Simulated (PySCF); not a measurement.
# C$_{3}$H$_{5}$F$_{2}$O$_{2}$Si (doublet): what the fields show

The calculation's input:

```
{"job": {"kind": "epr", "basis": "pcH-1"}, "charge": 0, "multiplicity": 2}
F     -0.897862     0.610984    -1.828198
C     -1.757077     0.099779    -0.898261
F     -2.638743     1.079299    -0.645441
O     -1.124508    -0.219084     0.240221
C     -0.430439    -1.472566     0.202060
C      0.870263    -1.488353     0.331558
O      1.793234    -0.634848     0.548263
Si     1.841669     1.006700     0.835743
H     -2.288484    -0.740951    -1.386476
H     -1.050064    -2.335273     0.030696
H      3.272731     1.100803     1.086521
H      1.399197     1.692855    -0.370852
H      1.005694     1.301142     1.993051
```

Command:

```sh
OMP_NUM_THREADS=1 python probes_run.py task.json out
```

Geometry: GFN2-xTB.

The calculation used UKS B3LYP, pcH-1 on C F H O Si, non-relativistic, mean-field spin-orbit, GIAO (PySCF).

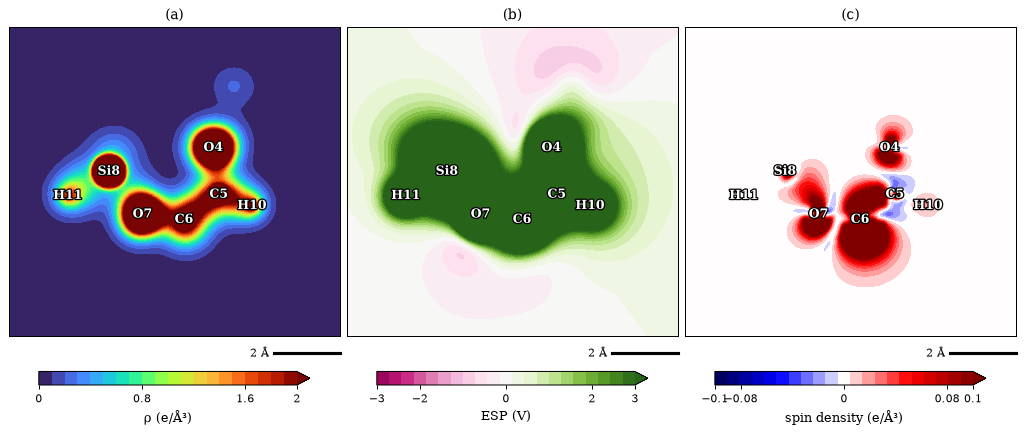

Figure 1. (a) total electron density; (b) molecular electrostatic potential; (c) spin density (α minus β) on the plane of atoms C5, C6 and O7.

**Describe what can be read from this map.**

The section cuts through O, C, Si and H sites.
C–O (1.28 Å): the density is about 2.7 e/Å³ at the midpoint.
C–C (1.31 Å): ρ is about 2.4 e/Å³ halfway.
Si–O (1.67 Å): ρ at the midpoint is about 1 e/Å³.
C–H (1.08 Å): ρ is about 2.1 e/Å³ halfway.
C–O (1.43 Å): the density is about 1.9 e/Å³ at the midpoint, with its minimum of 1.6 e/Å³ about 0.5 Å from C.
The unpaired spin (1 electron) lies mostly on C6 (about 0.7) and O7 (about 0.1), in electrons by Hirshfeld's partition.
In this plane, outside the dense part of the molecule, the potential is most negative (−0.9 V) near F3, which lies off the plane.

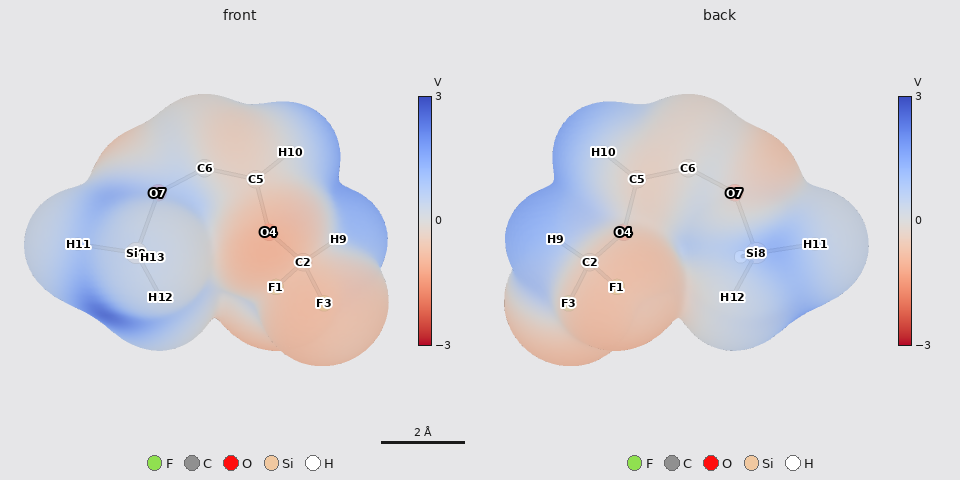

Figure 2. The electrostatic potential painted on the density surface at 0.002 e/bohr³, seen from the front and from behind; red is negative and blue positive.

**Describe the electrostatic potential map.**

The most negative region (about −1.0 V) lies over O4, the most positive (about +2.3 V) over Si8.

Run time: the PySCF run behind this (13 atoms in its input) took 62 s on one thread of Arm Neoverse V2, with a peak memory of 1 GiB. The host was shared with other jobs.
